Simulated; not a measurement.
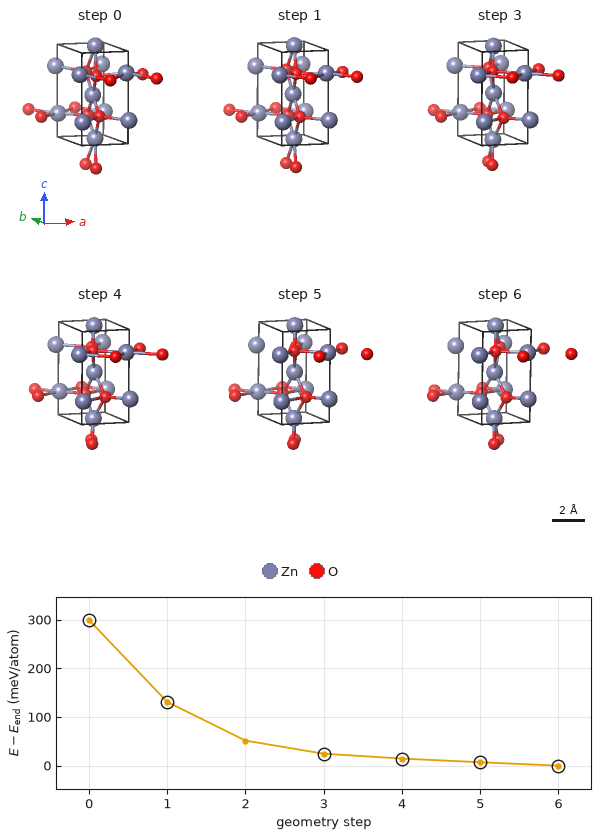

Frames of a relaxation of crystalline ZnO (a generated structure, set up in P1) (coarse preliminary run), marked on the history of the run. The picture is a ball-and-stick view of the cell of the calculation, seen slightly off an axis.

Theory: DFT PBE, scalar-relativistic, plane waves, PAW. Settings: plane-wave cutoff 420 eV; k-point mesh 8 × 4 × 4; occupations gaussian; smearing width 0.2 eV; no spin polarisation; cell and atoms relaxed; force threshold 0.025 eV/Å; at most 60 steps.

What happens along the run?

Answer. The run was cut off at its time limit before the relaxation converged, so the last structure is only a point on the way. The atom that moves furthest relative to the cell is an O atom (0.74 Å roughly along +a). By element the largest moves are O 0.74 Å, Zn 0.20 Å. The drawn cell changes as follows: a 3.076 → 3.200 Å (+4.0 %), b 5.495 → 5.359 Å (−2.5 %), c 5.953 → 5.958 Å (+0.1 %), α 90.6° → 89.5°, β 89.5° → 87.9°, γ 90.7° → 90.4°; the volume changes by +1.5 %. Some distances before and after: O–Zn 2.288 → 2.950 Å, O–Zn 2.134 → 2.664 Å, O–Zn 2.273 → 1.839 Å, O–Zn 2.140 → 1.834 Å. Among the angles between lasting bonds that change: O–Zn–O 173.4° → 147.8°, Zn–O–Zn 105.3° → 128.3°, Zn–O–Zn 120.5° → 98.0°. The space group stays P1 (No. 1). After 6 geometry steps the energy has fallen by 299 meV per atom. The largest force component goes from 4.7 to 0.31 eV/Å. Pressure: 6.22 GPa at the start and −0.39 GPa at the end. From step 0 to 1: a Zn atom moves most (0.15 Å), volume −0.7 %, energy −168 meV per atom. From step 1 to 3: an O atom moves most (0.26 Å), volume −0.7 %, energy −106 meV per atom. From step 3 to 4: an O atom moves most (0.20 Å), volume +0.9 %, energy −10.0 meV per atom. From step 4 to 5: an O atom moves most (0.20 Å), volume +1.4 %, energy −7.5 meV per atom. From step 5 to 6: an O atom moves most (0.21 Å), volume +0.6 %, energy −7.1 meV per atom.

```json
{"step": "0", "E − E(0), meV/atom": "0.00", "largest force component, eV/Å": "4.6552", "pressure, GPa": "6.22", "volume, Å³/atom": "12.576"}
{"step": "1", "E − E(0), meV/atom": "-168.32", "largest force component, eV/Å": "2.3379", "pressure, GPa": "3.24", "volume, Å³/atom": "12.482"}
{"step": "2", "E − E(0), meV/atom": "-247.77", "largest force component, eV/Å": "1.0805", "pressure, GPa": "2.59", "volume, Å³/atom": "12.232"}
{"step": "3", "E − E(0), meV/atom": "-274.75", "largest force component, eV/Å": "0.2119", "pressure, GPa": "0.26", "volume, Å³/atom": "12.392"}
{"step": "4", "E − E(0), meV/atom": "-284.75", "largest force component, eV/Å": "0.2064", "pressure, GPa": "0.49", "volume, Å³/atom": "12.504"}
{"step": "5", "E − E(0), meV/atom": "-292.27", "largest force component, eV/Å": "0.1717", "pressure, GPa": "-0.14", "volume, Å³/atom": "12.683"}
{"step": "6", "E − E(0), meV/atom": "-299.33", "largest force component, eV/Å": "0.3057", "pressure, GPa": "-0.39", "volume, Å³/atom": "12.762"}
```

Cost: the PBE cell relaxation behind this (8 atoms in its input) was stopped at its time limit after 5 min of wall time on one thread of Arm Neoverse V2, with a peak memory of 0.48 GiB. The command was `dft run input.yaml --threads 1 --pin off --max-ram 2048MiB --backend cpu --events-out ev --progress --plain --runs-dir out`. The host was shared with other jobs. The program was a development build.
